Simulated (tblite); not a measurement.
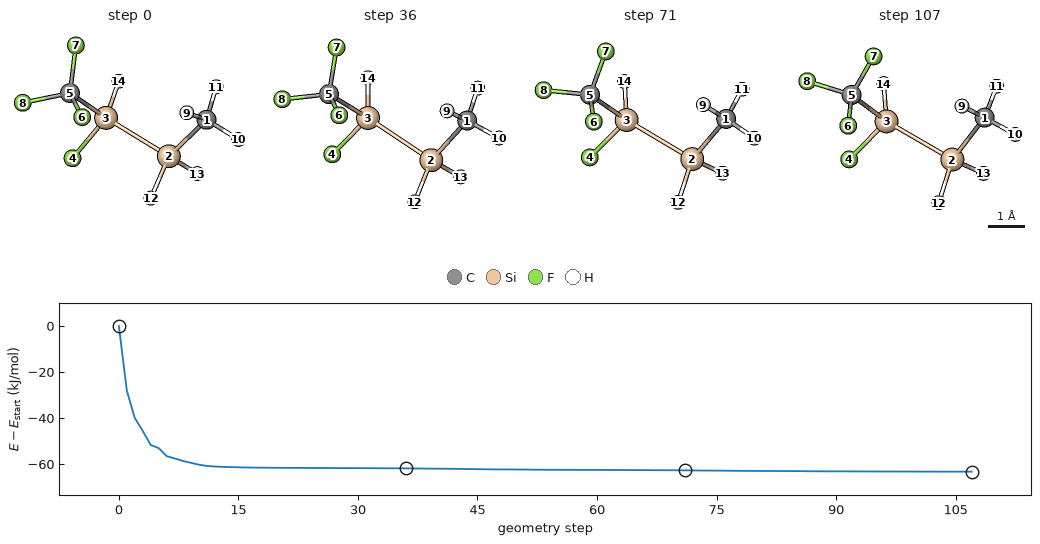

Frames of a relaxation of C2H6F4Si2, marked on the history of the run. The picture is a ball-and-stick view, seen from a free direction.

Theory: GFN2-xTB geometry optimisation, gas phase in tblite. 

Describe the path.

Answer. Over 107 geometry steps the energy falls by 63.2 kJ/mol. The largest move after the best rigid fit is that of F7, 0.68 Å. Largest moves by element: F 0.68 Å, H 0.46 Å, Si 0.17 Å, C 0.08 Å. Near-neighbour distances that change, for instance: Si2–Si3 2.214 → 2.317 Å, Si3–F4 1.706 → 1.613 Å, Si3–C5 1.863 → 1.955 Å, C5–F8 1.386 → 1.343 Å. Bond angles that change, for instance: Si2–Si3–H14 112.1° → 129.6°, C5–Si3–H14 111.0° → 102.3°, F4–Si3–C5 108.3° → 101.3°. Among other motions, groups turn about Si3–C5 by about 35°. From step 0 to 36: H14 moves most (0.33 Å), energy −61.8 kJ/mol. From step 36 to 71: F7 moves most (0.33 Å), energy −0.86 kJ/mol. From step 71 to 107: F7 moves most (0.30 Å), energy −0.58 kJ/mol.

```json
{"step": "0", "E − E(0), kJ/mol": "0.00"}
{"step": "1", "E − E(0), kJ/mol": "-28.04"}
{"step": "2", "E − E(0), kJ/mol": "-39.96"}
{"step": "3", "E − E(0), kJ/mol": "-45.58"}
{"step": "4", "E − E(0), kJ/mol": "-51.69"}
{"step": "5", "E − E(0), kJ/mol": "-53.02"}
{"step": "6", "E − E(0), kJ/mol": "-56.51"}
{"step": "7", "E − E(0), kJ/mol": "-57.50"}
{"step": "8", "E − E(0), kJ/mol": "-58.55"}
{"step": "9", "E − E(0), kJ/mol": "-59.36"}
{"step": "10", "E − E(0), kJ/mol": "-60.20"}
{"step": "15", "E − E(0), kJ/mol": "-61.35"}
{"step": "20", "E − E(0), kJ/mol": "-61.57"}
{"step": "25", "E − E(0), kJ/mol": "-61.65"}
{"step": "30", "E − E(0), kJ/mol": "-61.71"}
{"step": "36", "E − E(0), kJ/mol": "-61.82"}
{"step": "41", "E − E(0), kJ/mol": "-61.98"}
{"step": "46", "E − E(0), kJ/mol": "-62.21"}
{"step": "51", "E − E(0), kJ/mol": "-62.32"}
{"step": "56", "E − E(0), kJ/mol": "-62.45"}
{"step": "61", "E − E(0), kJ/mol": "-62.50"}
{"step": "66", "E − E(0), kJ/mol": "-62.58"}
{"step": "71", "E − E(0), kJ/mol": "-62.67"}
{"step": "76", "E − E(0), kJ/mol": "-62.81"}
{"step": "81", "E − E(0), kJ/mol": "-62.95"}
{"step": "87", "E − E(0), kJ/mol": "-63.07"}
{"step": "92", "E − E(0), kJ/mol": "-63.12"}
{"step": "97", "E − E(0), kJ/mol": "-63.18"}
{"step": "102", "E − E(0), kJ/mol": "-63.22"}
{"step": "107", "E − E(0), kJ/mol": "-63.25"}
```

Time and hardware: the GFN2-xTB geometry optimisation behind this (14 atoms in its input) needed 1.2 s of wall time on one thread of Intel Xeon at 2.7 GHz, with a peak memory of 0.18 GiB. The host was shared with other jobs, which can slow a run.
